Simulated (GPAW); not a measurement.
# 1T-PtTe2 monolayer: simulated STM images

Aim: Tersoff-Hamann images of 1T-PtTe2 monolayer at several biases.

Method: GPAW, PAW setups; layer in a repeated cell with vacuum, relaxation of atoms and in-plane cell, in the first sound run; inputs show where later runs differ, in GPAW 26.7.0.

### Step 1. The starting structure

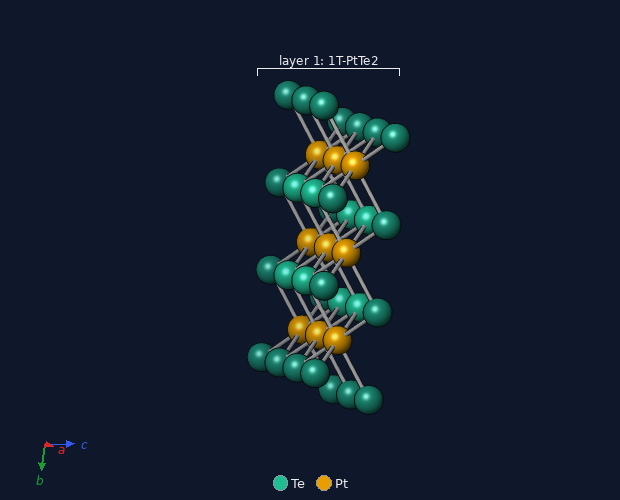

The starting structure, seen from the side, with the c axis across the page (tellurium teal, platinum orange). 2×2×1 cells are drawn. Some periodic images of atoms are drawn too.

The cell holds 3 atoms: 2 Te and 1 Pt. Cell: a = 4.020 Å, b = 4.020 Å, c = 18.448 Å, α = 90.0°, β = 90.0°, γ = 120.0°. Vacuum lies along c.

### Step 2. Relaxation

The atoms are relaxed first, since the surface dipole, and with it the work function, follows the positions of the outer layers.

run.py reads:

```python
import json
import numpy as np
from ase import Atoms
from ase.filters import FrechetCellFilter
from ase.optimize import BFGS
from gpaw import GPAW, PW

slab = Atoms(
    ['Te', 'Pt', 'Te'],
    positions=[
        [2.01000, 1.16047, 8.00000],
        [0.00000, 0.00000, 9.22416],
        [-0.00000, 2.32095, 10.44833]],
    cell=[[4.02, 0.0, 0.0], [-2.01, 3.48142, 0.0], [0.0, 0.0, 18.4483]],
    pbc=[True, True, True])

slab.calc = GPAW(mode=PW(600), xc='PBE', kpts={'size': (9, 9, 1), 'gamma': True},
                 occupations={'name': 'fermi-dirac', 'width': 0.05}, nbands='160%',
                 convergence={'density': 1e-05}, maxiter=200,
                 symmetry={'tolerance': 1e-3}, txt='slab.txt')
result = {}
# The in-plane cell is free; stress needs a cell that repeats along all three vectors
path = []
opt = BFGS(FrechetCellFilter(slab, mask=[1, 1, 0, 0, 0, 1]), maxstep=0.2)
opt.attach(lambda: path.append((slab.get_potential_energy(), slab.positions.tolist(), slab.get_forces().tolist())))
result['relaxed'] = bool(opt.run(fmax=0.02, steps=45))
result['path'] = path
result['cell'] = slab.cell.tolist()
print('in-plane lattice', slab.cell.cellpar().round(4)[[0, 1, 5]])
energy = slab.get_potential_energy()
fermi = slab.calc.get_fermi_level()
v = slab.calc.get_electrostatic_potential().mean((0, 1)) - fermi
n = slab.calc.get_pseudo_density().mean((0, 1))
L = slab.cell[2, 2]
z = np.arange(len(v)) * L / len(v)
low, high = slab.positions[:, 2].min(), slab.positions[:, 2].max()
below, above = np.interp([low - 5.8, high + 5.8], z, v)
slopes = [np.interp(x, z, np.gradient(v, z)) for x in (low - 5.8, high + 5.8)]
eps = np.array([[slab.calc.get_eigenvalues(k, s) for k in range(len(slab.calc.get_ibz_k_points()))]
                for s in range(slab.calc.get_number_of_spins())]) - fermi
top, bottom = eps[eps < 0].max(), eps[eps > 0].min()
dipole = slab.get_dipole_moment()[2]
print(f'energy {energy:.4f} eV, Fermi level {fermi:.4f} eV, dipole {dipole:.5f} e A')
print(f'potential 5.8 A off the faces, from the Fermi level: lower {below:.4f} eV, upper {above:.4f} eV')
print(f'slope of the potential there: lower {slopes[0]:.5f}, upper {slopes[1]:.5f} eV/A')
print(f'nearest levels on the mesh: {top:.4f} and {bottom:.4f} eV')
print('magnetic moment', round(slab.get_magnetic_moment(), 3))
result.update(energy=energy, fermi=fermi, dipole=dipole, below=below, above=above, slopes=slopes, edges=[top, bottom],
              z=z.tolist(), v=v.tolist(), n=n.tolist(), positions=slab.positions.tolist(),
              forces=slab.get_forces(apply_constraint=False).tolist(), moments=slab.get_magnetic_moments().tolist())
json.dump(result, open('result.json', 'w'))
```

Run with:

```bash
$ OMP_NUM_THREADS=1 OPENBLAS_NUM_THREADS=1 python run.py
```

The program printed:

```text
Step          Energy          fmax
BFGS:    0      -13.655730        1.933223
BFGS:    1      -13.791585        1.365875
BFGS:    2      -13.912136        0.400879
BFGS:    3      -13.920694        0.328156
BFGS:    4      -13.930199        0.402112
BFGS:    5      -13.942370        0.367847
BFGS:    6      -13.951449        0.199208
BFGS:    7      -13.954280        0.054358
BFGS:    8      -13.954555        0.006959
in-plane lattice [  4.0138   4.0138 120.    ]
energy -13.9545 eV, Fermi level -0.7455 eV, dipole -0.00018 e A
potential 5.8 A off the faces, from the Fermi level: lower 4.4372 eV, upper 4.4363 eV
slope of the potential there: lower 0.00027, upper 0.00018 eV/A
nearest levels on the mesh: -0.3348 and 0.3947 eV
magnetic moment 0.0
```

Wall time 6.3 min (1 thread of Arm Neoverse V2, shared host); peak memory 0.38 GiB.

This step gave:

- dipole along the normal: -1.85e-4 e·Å
- levels nearest the Fermi level on the mesh: -0.3348, 0.3947 eV from the Fermi level

Table of electrostatic potential energy of an electron (without an applied field's), less the Fermi level, planar mean by z:

| z (Å) | electrostatic potential energy of an electron (without an applied field's), less the Fermi level, planar mean (eV) |
| --- | --- |
| 0 | 4.44 |
| 1 | 4.44 |
| 2 | 4.44 |
| 3 | 4.44 |
| 4 | 4.44 |
| 5 | 4.41 |
| 6 | 4.08 |
| 7 | -0.545 |
| 8 | -14.9 |
| 9 | -11.4 |
| 10 | -7.97 |
| 11 | -9.33 |
| 12 | 3.27 |
| 13 | 4.35 |
| 14 | 4.43 |
| 15 | 4.44 |
| 16 | 4.44 |
| 17 | 4.44 |
| 18 | 4.44 |

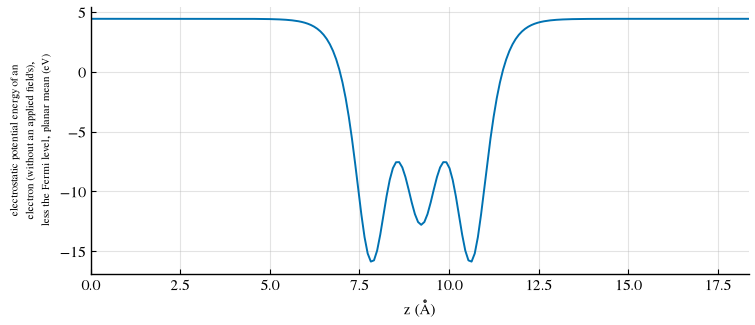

Electrostatic potential energy of an electron (without an applied field's), less the Fermi level, planar mean, plotted against z.

The pseudo valence density, planar mean oscillates, so the rows of the table below give means over windows of 2 Å about each position, cut where the curve ends. Its maxima inside the range that stand out by 2 % of the span (Å: e/Å³): 7.4: 0.233, 9.3: 1.20, 11.1: 0.233. Its minima: 7.7: 0.112, 10.7: 0.112.

The pseudo valence density, planar mean by z; means over each step:

| z (Å) | pseudo valence density, planar mean (e/Å³) |
| --- | --- |
| 2 | 0 |
| 4 | 1.9e-4 |
| 6 | 0.0355 |
| 8 | 0.340 |
| 10 | 0.546 |
| 12 | 0.0815 |
| 14 | 6.0e-4 |
| 16 | 3.7e-6 |

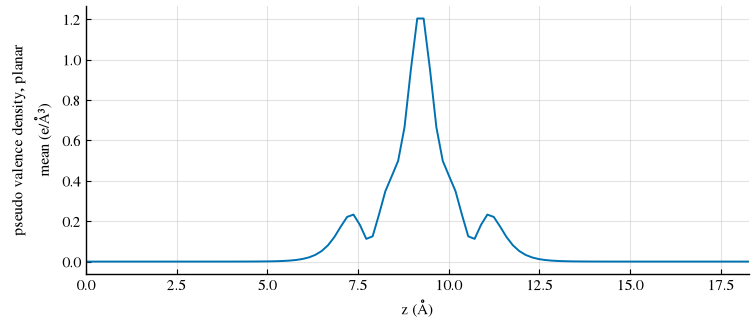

Pseudo valence density, planar mean, plotted against z.

The relaxation lowered the energy of the cell by 0.299 eV (energies extrapolated to zero smearing; the optimiser's log prints free energies). The largest force left on a free atom is 0.0070 eV/Å.

### Step 3. The slab's potential

With the geometry fixed, the planar mean of the potential gives the vacuum level on each side.

This step: GPAW, PAW setups; slab in vacuum (GPAW 26.7.0).

The cell differs from the one that the last finished run ended in (c 18.448 → 18.778 Å).

run.py reads:

```python
import json
import numpy as np
from ase import Atoms
from ase.dft.stm import STM
from gpaw import GPAW, PW

slab = Atoms(
    ['Te', 'Pt', 'Te'],
    positions=[
        [2.00688, 1.15867, 8.00000],
        [-0.00000, -0.00000, 9.38908],
        [0.00000, 2.31734, 10.77817]],
    cell=[[4.01375, 0.0, 0.0], [-2.00688, 3.47601, 0.0], [0.0, 0.0, 18.7782]],
    pbc=[True, True, False])

slab.calc = GPAW(mode=PW(400), xc='PBE', kpts={'size': (9, 9, 1), 'gamma': True},
                 occupations={'name': 'fermi-dirac', 'width': 0.05}, nbands='160%',
                 convergence={'density': 1e-05}, maxiter=200,
                 poissonsolver={'dipolelayer': 'xy'},
                 symmetry={'tolerance': 1e-3}, txt='slab.txt')
result = {}
energy = slab.get_potential_energy()
fermi = slab.calc.get_fermi_level()
v = slab.calc.get_electrostatic_potential().mean((0, 1)) - fermi
n = slab.calc.get_pseudo_density().mean((0, 1))
L = slab.cell[2, 2]
z = np.arange(len(v)) * L / len(v)
low, high = slab.positions[:, 2].min(), slab.positions[:, 2].max()
below, above = np.interp([low - 5.8, high + 5.8], z, v)
slopes = [np.interp(x, z, np.gradient(v, z)) for x in (low - 5.8, high + 5.8)]
eps = np.array([[slab.calc.get_eigenvalues(k, s) for k in range(len(slab.calc.get_ibz_k_points()))]
                for s in range(slab.calc.get_number_of_spins())]) - fermi
top, bottom = eps[eps < 0].max(), eps[eps > 0].min()
dipole = slab.get_dipole_moment()[2]
print(f'energy {energy:.4f} eV, Fermi level {fermi:.4f} eV, dipole {dipole:.5f} e A')
print(f'potential 5.8 A off the faces, from the Fermi level: lower {below:.4f} eV, upper {above:.4f} eV')
print(f'slope of the potential there: lower {slopes[0]:.5f}, upper {slopes[1]:.5f} eV/A')
print(f'nearest levels on the mesh: {top:.4f} and {bottom:.4f} eV')
print('magnetic moment', round(slab.get_magnetic_moment(), 3))
result.update(energy=energy, fermi=fermi, dipole=dipole, below=below, above=above, slopes=slopes, edges=[top, bottom],
              z=z.tolist(), v=v.tolist(), n=n.tolist(), positions=slab.positions.tolist(),
              forces=slab.get_forces(apply_constraint=False).tolist(), moments=slab.get_magnetic_moments().tolist())

# Images need the states of the whole zone, up to time reversal
slab.calc = slab.calc.fixed_density(symmetry={'point_group': False}, txt='states.txt', nbands='250%',
                                    convergence={'bands': 'CBM+1.8'})
stm = STM(slab)
result['stm'] = []
for bias in [-2.0, -1.0, 1.5]:
    height = high + 4.0
    current = stm.get_averaged_current(bias, height)
    x, y, h = stm.scan(bias, current)
    i, f = divmod(height / L * stm.ldos.shape[2], 1)
    I = abs((1 - f) * stm.ldos[:, :, int(i)] + f * stm.ldos[:, :, int(i) + 1])
    print(f'bias {bias} V: mean current at 4.0 A {current:.4e}, corrugation {np.ptp(h):.4f} A')
    result['stm'].append(dict(bias=bias, current=current, h=(h - high).tolist(), I=I.tolist()))
json.dump(result, open('result.json', 'w'))
```

The program printed:

```text
energy -13.8978 eV, Fermi level -0.8093 eV, dipole -0.00095 e A
potential 5.8 A off the faces, from the Fermi level: lower 4.4336 eV, upper 4.4387 eV
slope of the potential there: lower 0.00003, upper -0.00003 eV/A
nearest levels on the mesh: -0.3347 and 0.3947 eV
magnetic moment 0.0
bias -2.0 V: mean current at 4.0 A 2.0231e-05, corrugation 0.3196 A
bias -1.0 V: mean current at 4.0 A 1.4415e-05, corrugation 0.2403 A
bias 1.5 V: mean current at 4.0 A 3.7718e-05, corrugation 0.2633 A
```

It took 1.7 min on 1 thread; peak memory 0.39 GiB.

This step gave:

```yaml
dipole_along_the_normal: -9.46e-4 e·Å
levels_nearest_the_fermi_level_on_the_mesh: -0.3347, 0.3947 eV from the Fermi level
upper_work_function: 4.439 eV
lower_work_function: 4.434 eV
corrugation_minus_2: 0.3196 Å
corrugation_minus_1: 0.2403 Å
corrugation_1p5: 0.2633 Å
upper_ionisation_energy: 4.773 eV
```

Table of electrostatic potential energy of an electron (without an applied field's), less the Fermi level, planar mean by z:

| z (Å) | electrostatic potential energy of an electron (without an applied field's), less the Fermi level, planar mean (eV) |
| --- | --- |
| 0 | 4.44 |
| 1 | 4.43 |
| 2 | 4.43 |
| 3 | 4.43 |
| 4 | 4.43 |
| 5 | 4.42 |
| 6 | 4.20 |
| 7 | 1.18 |
| 8 | -15.8 |
| 9 | -9.39 |
| 10 | -7.60 |
| 11 | -13.2 |
| 12 | 2.63 |
| 13 | 4.31 |
| 14 | 4.43 |
| 15 | 4.44 |
| 16 | 4.44 |
| 17 | 4.44 |
| 18 | 4.44 |

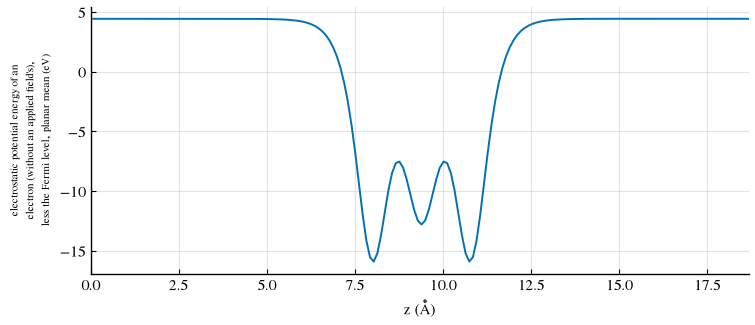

Electrostatic potential energy of an electron (without an applied field's), less the Fermi level, planar mean against z.

The pseudo valence density, planar mean oscillates, so the rows of the table below give means over windows of 1 Å about each position, cut where the curve ends. Its maxima inside the range that stand out by 2 % of the span (Å: e/Å³): 7.5: 0.235, 9.4: 1.24, 11.3: 0.235. Its minima: 7.9: 0.106, 10.8: 0.106.

Pseudo valence density, planar mean against z; means over each step:

| z (Å) | pseudo valence density, planar mean (e/Å³) |
| --- | --- |
| 4 | 6.6e-5 |
| 5 | 8.7e-4 |
| 6 | 0.0124 |
| 7 | 0.127 |
| 8 | 0.206 |
| 9 | 0.784 |
| 10 | 0.601 |
| 11 | 0.184 |
| 12 | 0.0849 |
| 13 | 0.00675 |
| 14 | 4.8e-4 |
| 15 | 3.8e-5 |

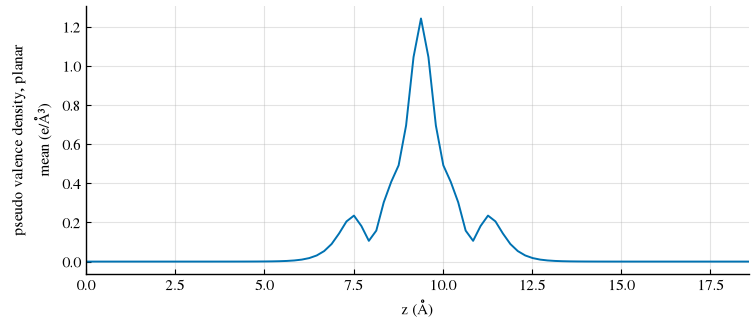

Pseudo valence density, planar mean, plotted against z.

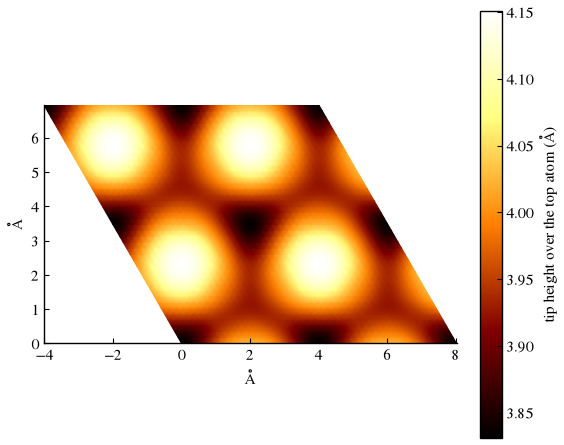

Tip height over the top atom over a1 and a2. Sample bias -2 V, constant current at the mean current 4.0 Å over the top atom. The cell is repeated, with its origin at the lower left corner.

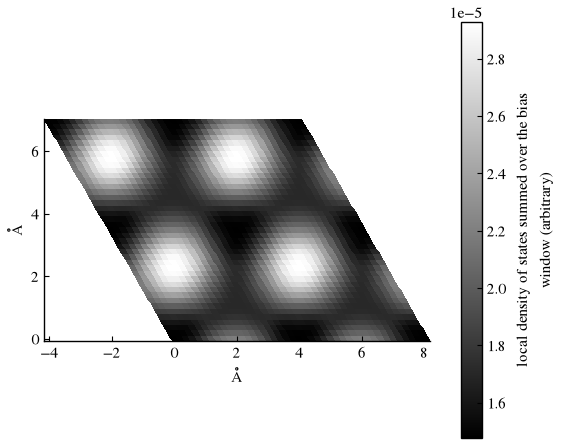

Local density of states summed over the bias window over a1 and a2. Sample bias -2 V, constant height 4.0 Å over the top atom. The cell is repeated, with its origin at the lower left corner.

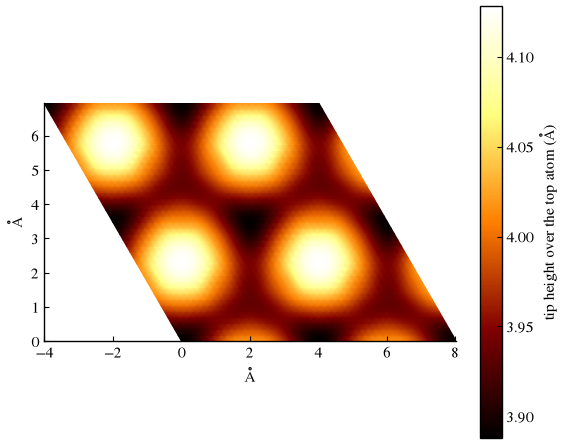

Tip height over the top atom over a1 and a2. Sample bias -1 V, constant current at the mean current 4.0 Å over the top atom. The cell is repeated, with its origin at the lower left corner.

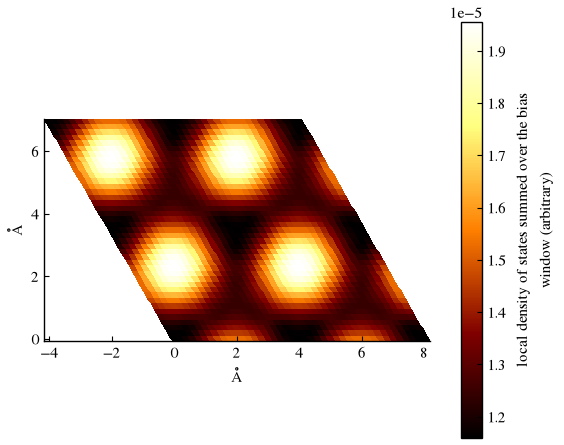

Local density of states summed over the bias window over a1 and a2. Sample bias -1 V, constant height 4.0 Å over the top atom. The cell is repeated, with its origin at the lower left corner.

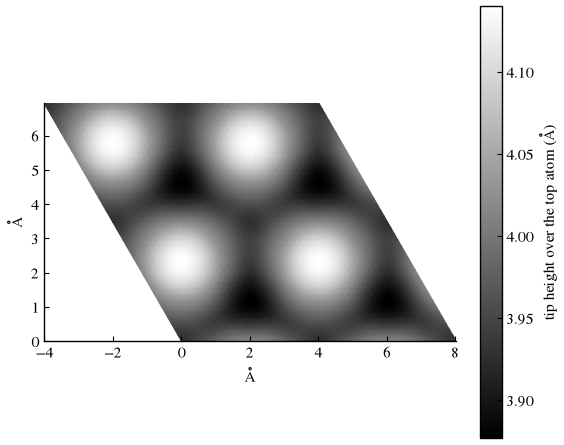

Tip height over the top atom over a1 and a2. Sample bias 1.5 V, constant current at the mean current 4.0 Å over the top atom. The cell is repeated, with its origin at the lower left corner.

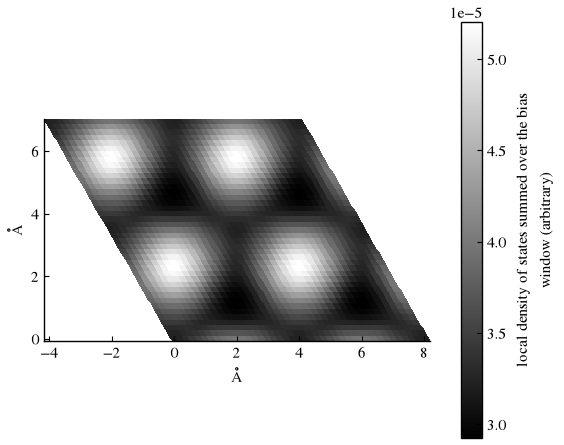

Local density of states summed over the bias window over a1 and a2. Sample bias 1.5 V, constant height 4.0 Å over the top atom. The cell is repeated, with its origin at the lower left corner.

The layer is gapped, so the Fermi level lies somewhere inside the gap, set by smearing and numerics, and these work functions are no property of the material; the band edges below the vacuum level are. The potential is flat to 3.0e-5 eV/Å where it is read, so the vacuum is wide enough.

### Step 4. A changed run

One more run, with changed settings.

Changes to run.py since step 3:

```diff
@@ -3,3 +3,2 @@
 from ase import Atoms
-from ase.dft.stm import STM
 from gpaw import GPAW, PW
@@ -15,5 +14,5 @@
 
-slab.calc = GPAW(mode=PW(400), xc='PBE', kpts={'size': (9, 9, 1), 'gamma': True},
+slab.calc = GPAW(mode=PW(400), xc='pbe96', kpts={'size': (9, 9, 1), 'gamma': True},
                  occupations={'name': 'fermi-dirac', 'width': 0.05}, nbands='160%',
-                 convergence={'density': 1e-05}, maxiter=200,
+                 convergence={'density': 1e-05}, maxiter=100,
                  poissonsolver={'dipolelayer': 'xy'},
@@ -42,16 +41,2 @@
               forces=slab.get_forces(apply_constraint=False).tolist(), moments=slab.get_magnetic_moments().tolist())
-
-# Images need the states of the whole zone, up to time reversal
-slab.calc = slab.calc.fixed_density(symmetry={'point_group': False}, txt='states.txt', nbands='250%',
-                                    convergence={'bands': 'CBM+1.8'})
-stm = STM(slab)
-result['stm'] = []
-for bias in [-2.0, -1.0, 1.5]:
-    height = high + 4.0
-    current = stm.get_averaged_current(bias, height)
-    x, y, h = stm.scan(bias, current)
-    i, f = divmod(height / L * stm.ldos.shape[2], 1)
-    I = abs((1 - f) * stm.ldos[:, :, int(i)] + f * stm.ldos[:, :, int(i) + 1])
-    print(f'bias {bias} V: mean current at 4.0 A {current:.4e}, corrugation {np.ptp(h):.4f} A')
-    result['stm'].append(dict(bias=bias, current=current, h=(h - high).tolist(), I=I.tolist()))
 json.dump(result, open('result.json', 'w'))
```

The program printed:

```text
NameError: Unknown functional: pbe96.
```

It took 0.64 s on 1 thread; peak memory 0.1 GiB.

The program refused the input before any cycle.

The program's message: “NameError: Unknown functional: pbe96.”

The change that led to it: xc = "pbe96".

### Step 5. Results

```yaml
work_function_upper_and_lower_face_fermi_level_placed_in_the_gap_by_the_smearing: 4.439 and 4.434 eV
ionisation_energy_from_the_upper_face_highest_filled_level_on_the_mesh: 4.77 eV
electron_affinity_from_the_upper_face_lowest_empty_kohn_sham_level_on_the_mesh: 4.04 eV
dipole_along_the_normal: -9.5e-4 e Å, near the numerical noise
corrugation_at_minus_2_v: 0.320 Å
corrugation_at_minus_1_v: 0.240 Å
corrugation_at_1p5_v: 0.263 Å
```

**Reading.** The corrugation at constant current is largest at -2 V, where the tip height varies by 0.32 Å over the cell. Negative sample bias images filled states, positive bias empty ones. The levels nearest the Fermi level on the mesh lie 0.729 eV apart, so the slab is gapped there: the smearing puts the Fermi level inside the gap, and from either face the ionisation energy is the work function plus 0.33 eV. Both are Kohn-Sham levels on the mesh, and semilocal gaps are too small, so the affinity tends to come out too large and the ionisation energy too small. The images are of Tersoff-Hamann type: an s-wave tip, no tip-sample forces, heights closer than in a microscope. With elements this heavy, spin-orbit coupling can move band edges by tenths of an eV. Biases count from a Fermi level whose place in the gap is arbitrary, so only their reach past the band edges has a meaning. The small printed dipole stands for a step of 12 meV from the lower to the upper face, and the probes find 5.1 meV; values this small are near the numerical noise of both. The layer's cell and atoms come from the relaxation; spin-orbit coupling and temperature are left out.

[Logs are printed without paths, hosts, clocks, repeated set-up lines and the standing remarks that a program may print on its own settings, such as how far it seeks lower states.]

[Hosts, paths, dates, database ids (printed as entryN), source tags and the programs' standing remarks are cut or masked in the printed files.]
